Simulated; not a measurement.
AlH$_{3}$SOF$_{2}$: molecular dynamics (part 1 of 3)

System: AlH$_{3}$SOF$_{2}$.
Method: RHF/6-31G*.

It belongs to a series of runs on one base structure; here: dynamics from the highest image of the converged band.

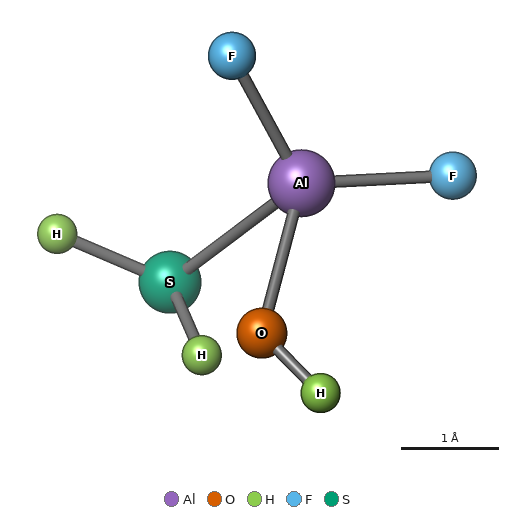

Figure 1. The starting structure (ball-and-stick view, seen at a tilt). Sticks mark near contacts. Bond lengths as drawn: Al–F 1.63 to 1.64 Å, Al–O 1.80 Å, Al–S 2.39 Å, H–O 0.95 Å and H–S 1.33 to 1.58 Å.

## Input
```yaml
crystal:
  periodic: [false, false, false]
  atoms:
    - { symbol: Al, position_ang: [0.118445, 0.300457, 0.189741] }
    - { symbol: O, position_ang: [-0.297923, -0.096931, 1.897237] }
    - { symbol: H, position_ang: [-0.980065, -0.688582, 2.191765] }
    - { symbol: F, position_ang: [1.675523, 0.034736, -0.230991] }
    - { symbol: F, position_ang: [-1.074375, -0.102273, -0.855963] }
    - { symbol: S, position_ang: [-0.177589, 2.491202, 1.106091] }
    - { symbol: H, position_ang: [1.080145, 2.721907, 1.465826] }
    - { symbol: H, position_ang: [-0.412062, 1.211586, 1.997194] }
basis:
  gaussian: { orbitals: "6-31G*" }
hamiltonian:
  xc: hf
md:
  timestep: 0.5
  n_steps: 200
  ensemble: nve
  temperature: 100.0
  initial_velocities: maxwell_boltzmann
  seed: 7671
```

Run as:
```bash
dft run input.yaml --threads 1 --pin off --max-ram 2048MiB --backend cpu --events-out ev --progress --plain --runs-dir out
```

## Log
```
Engine: dft, aarch64-unknown-linux-gnu
Functional definition: HF
  exchange = exact_x
  correlation = 0
850 factors; integrals over basis functions are off by at most 6.5e-4 eV
mean field evaluation 1: about -24896.7264 eV, gradient 4.7e1 eV
mean field evaluation 2: about -24896.7814 eV, gradient 4.7e1 eV
mean field evaluation 4: about -24900.7906 eV, gradient 2.4e0 eV
mean field evaluation 8: about -24900.8187 eV, gradient 2.6e-1 eV
mean field -24900.81893979 eV, -915.0882176560 hartree, gradient 2.3e-5 eV, S^2 0.000000; 0 other end points of the search recorded, 0 dependent functions left out
the calculation of the forces begins
reference -24900.81893979 eV, -915.0882176560 hartree; 29, 29 occupied and 60, 60 virtual orbitals, 850 factors
md step     0: t =     0.00 fs  T =   100.0 K  F+E_penalty+E_count = -24900.81893979 eV  E_kin = 0.077556 eV  conserved = -24900.74138379 eV  (34 SCF iters)
these checks for a lower state are left out or cut short: starts, cluster_reference, orbital_swaps, neighbouring_geometries, increment
850 factors; integrals over basis functions are off by at most 6.6e-4 eV
mean field evaluation 16: about -24900.8178 eV, gradient 7.9e-4 eV
mean field -24900.81784640 eV, -915.0881774746 hartree, gradient 1.7e-5 eV, S^2 0.000000; 0 other end points of the search recorded, 0 dependent functions left out
the calculation of the forces begins
reference -24900.81784640 eV, -915.0881774746 hartree; 29, 29 occupied and 60, 60 virtual orbitals, 850 factors
md step     1: t =     0.50 fs  T =    98.6 K  F+E_penalty+E_count = -24900.81784640 eV  E_kin = 0.076491 eV  conserved = -24900.74135551 eV  (27 SCF iters)
[... from here on the SCF iterations and repeated set-up lines of each step are left out, up to the last step ...]
md step     2: t =     1.00 fs  T =    95.1 K  F+E_penalty+E_count = -24900.81502332 eV  E_kin = 0.073742 eV  conserved = -24900.74128160 eV  (27 SCF iters)
md step     3: t =     1.50 fs  T =    90.8 K  F+E_penalty+E_count = -24900.81162814 eV  E_kin = 0.070429 eV  conserved = -24900.74119882 eV  (27 SCF iters)
md step     4: t =     2.00 fs  T =    87.4 K  F+E_penalty+E_count = -24900.80896105 eV  E_kin = 0.067818 eV  conserved = -24900.74114309 eV  (27 SCF iters)
md step     5: t =     2.50 fs  T =    86.1 K  F+E_penalty+E_count = -24900.80790370 eV  E_kin = 0.066770 eV  conserved = -24900.74113395 eV  (25 SCF iters)
md step     6: t =     3.00 fs  T =    87.0 K  F+E_penalty+E_count = -24900.80860780 eV  E_kin = 0.067439 eV  conserved = -24900.74116837 eV  (27 SCF iters)
md step     7: t =     3.50 fs  T =    89.4 K  F+E_penalty+E_count = -24900.81054404 eV  E_kin = 0.069322 eV  conserved = -24900.74122199 eV  (26 SCF iters)
md step     8: t =     4.00 fs  T =    92.4 K  F+E_penalty+E_count = -24900.81288839 eV  E_kin = 0.071630 eV  conserved = -24900.74125888 eV  (26 SCF iters)
md step     9: t =     4.50 fs  T =    95.2 K  F+E_penalty+E_count = -24900.81508408 eV  E_kin = 0.073835 eV  conserved = -24900.74124894 eV  (27 SCF iters)
md step    10: t =     5.00 fs  T =    98.1 K  F+E_penalty+E_count = -24900.81730454 eV  E_kin = 0.076117 eV  conserved = -24900.74118705 eV  (27 SCF iters)
md step    11: t =     5.50 fs  T =   102.4 K  F+E_penalty+E_count = -24900.82052908 eV  E_kin = 0.079429 eV  conserved = -24900.74109984 eV  (27 SCF iters)
md step    12: t =     6.00 fs  T =   109.7 K  F+E_penalty+E_count = -24900.82612847 eV  E_kin = 0.085096 eV  conserved = -24900.74103287 eV  (26 SCF iters)
md step    13: t =     6.50 fs  T =   121.4 K  F+E_penalty+E_count = -24900.83517897 eV  E_kin = 0.094159 eV  conserved = -24900.74101982 eV  (26 SCF iters)
md step    14: t =     7.00 fs  T =   137.8 K  F+E_penalty+E_count = -24900.84796288 eV  E_kin = 0.106904 eV  conserved = -24900.74105878 eV  (26 SCF iters)
md step    15: t =     7.50 fs  T =   158.4 K  F+E_penalty+E_count = -24900.86399493 eV  E_kin = 0.122875 eV  conserved = -24900.74111943 eV  (26 SCF iters)
md step    16: t =     8.00 fs  T =   182.2 K  F+E_penalty+E_count = -24900.88248547 eV  E_kin = 0.141315 eV  conserved = -24900.74117015 eV  (33 SCF iters)
md step    17: t =     8.50 fs  T =   208.4 K  F+E_penalty+E_count = -24900.90282671 eV  E_kin = 0.161623 eV  conserved = -24900.74120351 eV  (33 SCF iters)
md step    18: t =     9.00 fs  T =   236.6 K  F+E_penalty+E_count = -24900.92472649 eV  E_kin = 0.183489 eV  conserved = -24900.74123728 eV  (33 SCF iters)
md step    19: t =     9.50 fs  T =   266.5 K  F+E_penalty+E_count = -24900.94795487 eV  E_kin = 0.206659 eV  conserved = -24900.74129555 eV  (33 SCF iters)
md step    20: t =    10.00 fs  T =   297.3 K  F+E_penalty+E_count = -24900.97197527 eV  E_kin = 0.230590 eV  conserved = -24900.74138513 eV  (33 SCF iters)
md step    21: t =    10.50 fs  T =   327.9 K  F+E_penalty+E_count = -24900.99581522 eV  E_kin = 0.254333 eV  conserved = -24900.74148246 eV  (33 SCF iters)
md step    22: t =    11.00 fs  T =   357.0 K  F+E_penalty+E_count = -24901.01838158 eV  E_kin = 0.276843 eV  conserved = -24900.74153873 eV  (33 SCF iters)
md step    23: t =    11.50 fs  T =   383.8 K  F+E_penalty+E_count = -24901.03914536 eV  E_kin = 0.297639 eV  conserved = -24900.74150591 eV  (36 SCF iters)
md step    24: t =    12.00 fs  T =   409.3 K  F+E_penalty+E_count = -24901.05882168 eV  E_kin = 0.317449 eV  conserved = -24900.74137243 eV  (33 SCF iters)
md step    25: t =    12.50 fs  T =   436.2 K  F+E_penalty+E_count = -24901.07952550 eV  E_kin = 0.338338 eV  conserved = -24900.74118758 eV  (33 SCF iters)
md step    26: t =    13.00 fs  T =   468.0 K  F+E_penalty+E_count = -24901.10404939 eV  E_kin = 0.362999 eV  conserved = -24900.74105010 eV  (33 SCF iters)
md step    27: t =    13.50 fs  T =   507.2 K  F+E_penalty+E_count = -24901.13442002 eV  E_kin = 0.393359 eV  conserved = -24900.74106076 eV  (33 SCF iters)
md step    28: t =    14.00 fs  T =   553.4 K  F+E_penalty+E_count = -24901.17044764 eV  E_kin = 0.429190 eV  conserved = -24900.74125803 eV  (33 SCF iters)
md step    29: t =    14.50 fs  T =   602.9 K  F+E_penalty+E_count = -24901.20918127 eV  E_kin = 0.467595 eV  conserved = -24900.74158663 eV  (33 SCF iters)
md step    30: t =    15.00 fs  T =   649.6 K  F+E_penalty+E_count = -24901.24573307 eV  E_kin = 0.503809 eV  conserved = -24900.74192364 eV  (33 SCF iters)
md step    31: t =    15.50 fs  T =   687.2 K  F+E_penalty+E_count = -24901.27511923 eV  E_kin = 0.532978 eV  conserved = -24900.74214144 eV  (33 SCF iters)
md step    32: t =    16.00 fs  T =   711.8 K  F+E_penalty+E_count = -24901.29418089 eV  E_kin = 0.552011 eV  conserved = -24900.74216956 eV  (34 SCF iters)
md step    33: t =    16.50 fs  T =   722.9 K  F+E_penalty+E_count = -24901.30267106 eV  E_kin = 0.560654 eV  conserved = -24900.74201669 eV  (33 SCF iters)
md step    34: t =    17.00 fs  T =   723.9 K  F+E_penalty+E_count = -24901.30315245 eV  E_kin = 0.561401 eV  conserved = -24900.74175128 eV  (33 SCF iters)
md step    35: t =    17.50 fs  T =   720.1 K  F+E_penalty+E_count = -24901.29996315 eV  E_kin = 0.558500 eV  conserved = -24900.74146344 eV  (34 SCF iters)
md step    36: t =    18.00 fs  T =   717.6 K  F+E_penalty+E_count = -24901.29780988 eV  E_kin = 0.556578 eV  conserved = -24900.74123203 eV  (33 SCF iters)
md step    37: t =    18.50 fs  T =   721.3 K  F+E_penalty+E_count = -24901.30050514 eV  E_kin = 0.559399 eV  conserved = -24900.74110646 eV  (33 SCF iters)
md step    38: t =    19.00 fs  T =   733.7 K  F+E_penalty+E_count = -24901.31015597 eV  E_kin = 0.569054 eV  conserved = -24900.74110173 eV  (34 SCF iters)
md step    39: t =    19.50 fs  T =   755.2 K  F+E_penalty+E_count = -24901.32690439 eV  E_kin = 0.585703 eV  conserved = -24900.74120170 eV  (34 SCF iters)
md step    40: t =    20.00 fs  T =   783.7 K  F+E_penalty+E_count = -24901.34916940 eV  E_kin = 0.607800 eV  conserved = -24900.74136944 eV  (33 SCF iters)
md step    41: t =    20.50 fs  T =   815.7 K  F+E_penalty+E_count = -24901.37422447 eV  E_kin = 0.632662 eV  conserved = -24900.74156257 eV  (33 SCF iters)
md step    42: t =    21.00 fs  T =   847.3 K  F+E_penalty+E_count = -24901.39886437 eV  E_kin = 0.657115 eV  conserved = -24900.74174960 eV  (33 SCF iters)
md step    43: t =    21.50 fs  T =   874.2 K  F+E_penalty+E_count = -24901.41992167 eV  E_kin = 0.678010 eV  conserved = -24900.74191206 eV  (33 SCF iters)
md step    44: t =    22.00 fs  T =   893.0 K  F+E_penalty+E_count = -24901.43458044 eV  E_kin = 0.692547 eV  conserved = -24900.74203317 eV  (33 SCF iters)
md step    45: t =    22.50 fs  T =   900.8 K  F+E_penalty+E_count = -24901.44068107 eV  E_kin = 0.698606 eV  conserved = -24900.74207556 eV  (35 SCF iters)
md step    46: t =    23.00 fs  T =   896.5 K  F+E_penalty+E_count = -24901.43729852 eV  E_kin = 0.695310 eV  conserved = -24900.74198825 eV  (33 SCF iters)
md step    47: t =    23.50 fs  T =   881.6 K  F+E_penalty+E_count = -24901.42550008 eV  E_kin = 0.683751 eV  conserved = -24900.74174861 eV  (34 SCF iters)
md step    48: t =    24.00 fs  T =   860.4 K  F+E_penalty+E_count = -24901.40866545 eV  E_kin = 0.667254 eV  conserved = -24900.74141163 eV  (33 SCF iters)
md step    49: t =    24.50 fs  T =   838.8 K  F+E_penalty+E_count = -24901.39167844 eV  E_kin = 0.650573 eV  conserved = -24900.74110550 eV  (33 SCF iters)
md step    50: t =    25.00 fs  T =   822.7 K  F+E_penalty+E_count = -24901.37903827 eV  E_kin = 0.638073 eV  conserved = -24900.74096508 eV  (33 SCF iters)
md step    51: t =    25.50 fs  T =   814.7 K  F+E_penalty+E_count = -24901.37287572 eV  E_kin = 0.631831 eV  conserved = -24900.74104443 eV  (33 SCF iters)
md step    52: t =    26.00 fs  T =   813.4 K  F+E_penalty+E_count = -24901.37211142 eV  E_kin = 0.630823 eV  conserved = -24900.74128797 eV  (34 SCF iters)
md step    53: t =    26.50 fs  T =   814.4 K  F+E_penalty+E_count = -24901.37320577 eV  E_kin = 0.631631 eV  conserved = -24900.74157456 eV  (34 SCF iters)
md step    54: t =    27.00 fs  T =   812.5 K  F+E_penalty+E_count = -24901.37190681 eV  E_kin = 0.630117 eV  conserved = -24900.74178976 eV  (34 SCF iters)
md step    55: t =    27.50 fs  T =   803.4 K  F+E_penalty+E_count = -24901.36498211 eV  E_kin = 0.623116 eV  conserved = -24900.74186650 eV  (33 SCF iters)
md step    56: t =    28.00 fs  T =   785.9 K  F+E_penalty+E_count = -24901.35128426 eV  E_kin = 0.609494 eV  conserved = -24900.74179048 eV  (33 SCF iters)
md step    57: t =    28.50 fs  T =   761.3 K  F+E_penalty+E_count = -24901.33202869 eV  E_kin = 0.590443 eV  conserved = -24900.74158612 eV  (33 SCF iters)
md step    58: t =    29.00 fs  T =   733.8 K  F+E_penalty+E_count = -24901.31043398 eV  E_kin = 0.569124 eV  conserved = -24900.74131011 eV  (33 SCF iters)
md step    59: t =    29.50 fs  T =   708.9 K  F+E_penalty+E_count = -24901.29084200 eV  E_kin = 0.549800 eV  conserved = -24900.74104191 eV  (26 SCF iters)
md step    60: t =    30.00 fs  T =   691.9 K  F+E_penalty+E_count = -24901.27746011 eV  E_kin = 0.536594 eV  conserved = -24900.74086630 eV  (25 SCF iters)
md step    61: t =    30.50 fs  T =   686.2 K  F+E_penalty+E_count = -24901.27304161 eV  E_kin = 0.532202 eV  conserved = -24900.74083937 eV  (25 SCF iters)
md step    62: t =    31.00 fs  T =   692.5 K  F+E_penalty+E_count = -24901.27801604 eV  E_kin = 0.537052 eV  conserved = -24900.74096384 eV  (25 SCF iters)
md step    63: t =    31.50 fs  T =   708.2 K  F+E_penalty+E_count = -24901.29044326 eV  E_kin = 0.549250 eV  conserved = -24900.74119356 eV  (25 SCF iters)
md step    64: t =    32.00 fs  T =   728.9 K  F+E_penalty+E_count = -24901.30672952 eV  E_kin = 0.565268 eV  conserved = -24900.74146195 eV  (26 SCF iters)
md step    65: t =    32.50 fs  T =   749.1 K  F+E_penalty+E_count = -24901.32268263 eV  E_kin = 0.580974 eV  conserved = -24900.74170835 eV  (26 SCF iters)
md step    66: t =    33.00 fs  T =   764.1 K  F+E_penalty+E_count = -24901.33450176 eV  E_kin = 0.592618 eV  conserved = -24900.74188367 eV  (26 SCF iters)
md step    67: t =    33.50 fs  T =   770.6 K  F+E_penalty+E_count = -24901.33957849 eV  E_kin = 0.597632 eV  conserved = -24900.74194623 eV  (27 SCF iters)
md step    68: t =    34.00 fs  T =   767.6 K  F+E_penalty+E_count = -24901.33715052 eV  E_kin = 0.595287 eV  conserved = -24900.74186310 eV  (26 SCF iters)
md step    69: t =    34.50 fs  T =   757.0 K  F+E_penalty+E_count = -24901.32874965 eV  E_kin = 0.587115 eV  conserved = -24900.74163442 eV  (35 SCF iters)
md step    70: t =    35.00 fs  T =   743.7 K  F+E_penalty+E_count = -24901.31811525 eV  E_kin = 0.576796 eV  conserved = -24900.74131890 eV  (26 SCF iters)
md step    71: t =    35.50 fs  T =   733.9 K  F+E_penalty+E_count = -24901.31021570 eV  E_kin = 0.569181 eV  conserved = -24900.74103441 eV  (25 SCF iters)
md step    72: t =    36.00 fs  T =   733.1 K  F+E_penalty+E_count = -24901.30943732 eV  E_kin = 0.568532 eV  conserved = -24900.74090578 eV  (25 SCF iters)
md step    73: t =    36.50 fs  T =   743.6 K  F+E_penalty+E_count = -24901.31772296 eV  E_kin = 0.576735 eV  conserved = -24900.74098821 eV  (25 SCF iters)
md step    74: t =    37.00 fs  T =   764.0 K  F+E_penalty+E_count = -24901.33375503 eV  E_kin = 0.592522 eV  conserved = -24900.74123260 eV  (26 SCF iters)
md step    75: t =    37.50 fs  T =   789.3 K  F+E_penalty+E_count = -24901.35366677 eV  E_kin = 0.612149 eV  conserved = -24900.74151761 eV  (27 SCF iters)
md step    76: t =    38.00 fs  T =   813.6 K  F+E_penalty+E_count = -24901.37276081 eV  E_kin = 0.631004 eV  conserved = -24900.74175670 eV  (26 SCF iters)
md step    77: t =    38.50 fs  T =   831.9 K  F+E_penalty+E_count = -24901.38705474 eV  E_kin = 0.645166 eV  conserved = -24900.74188886 eV  (25 SCF iters)
md step    78: t =    39.00 fs  T =   841.1 K  F+E_penalty+E_count = -24901.39421285 eV  E_kin = 0.652311 eV  conserved = -24900.74190138 eV  (27 SCF iters)
md step    79: t =    39.50 fs  T =   840.7 K  F+E_penalty+E_count = -24901.39382320 eV  E_kin = 0.652024 eV  conserved = -24900.74179965 eV  (27 SCF iters)
md step    80: t =    40.00 fs  T =   832.6 K  F+E_penalty+E_count = -24901.38734796 eV  E_kin = 0.645744 eV  conserved = -24900.74160421 eV  (25 SCF iters)
md step    81: t =    40.50 fs  T =   820.6 K  F+E_penalty+E_count = -24901.37779990 eV  E_kin = 0.636443 eV  conserved = -24900.74135642 eV  (27 SCF iters)
md step    82: t =    41.00 fs  T =   809.7 K  F+E_penalty+E_count = -24901.36907489 eV  E_kin = 0.627959 eV  conserved = -24900.74111580 eV  (27 SCF iters)
md step    83: t =    41.50 fs  T =   804.6 K  F+E_penalty+E_count = -24901.36498501 eV  E_kin = 0.624038 eV  conserved = -24900.74094683 eV  (27 SCF iters)
md step    84: t =    42.00 fs  T =   808.9 K  F+E_penalty+E_count = -24901.36821433 eV  E_kin = 0.627314 eV  conserved = -24900.74090048 eV  (27 SCF iters)
md step    85: t =    42.50 fs  T =   823.3 K  F+E_penalty+E_count = -24901.37949409 eV  E_kin = 0.638495 eV  conserved = -24900.74099909 eV  (27 SCF iters)
md step    86: t =    43.00 fs  T =   845.9 K  F+E_penalty+E_count = -24901.39724706 eV  E_kin = 0.656019 eV  conserved = -24900.74122782 eV  (26 SCF iters)
md step    87: t =    43.50 fs  T =   872.0 K  F+E_penalty+E_count = -24901.41784704 eV  E_kin = 0.676316 eV  conserved = -24900.74153128 eV  (27 SCF iters)
md step    88: t =    44.00 fs  T =   895.7 K  F+E_penalty+E_count = -24901.43652163 eV  E_kin = 0.694699 eV  conserved = -24900.74182261 eV  (25 SCF iters)
md step    89: t =    44.50 fs  T =   911.3 K  F+E_penalty+E_count = -24901.44874741 eV  E_kin = 0.706744 eV  conserved = -24900.74200360 eV  (27 SCF iters)
md step    90: t =    45.00 fs  T =   915.2 K  F+E_penalty+E_count = -24901.45178268 eV  E_kin = 0.709782 eV  conserved = -24900.74200027 eV  (28 SCF iters)
```

The run behind this (8 atoms in its input) took 5.5 min on one thread of Arm Neoverse V1, with a peak memory of 0.16 GiB. The host was shared, and the program was a development build.
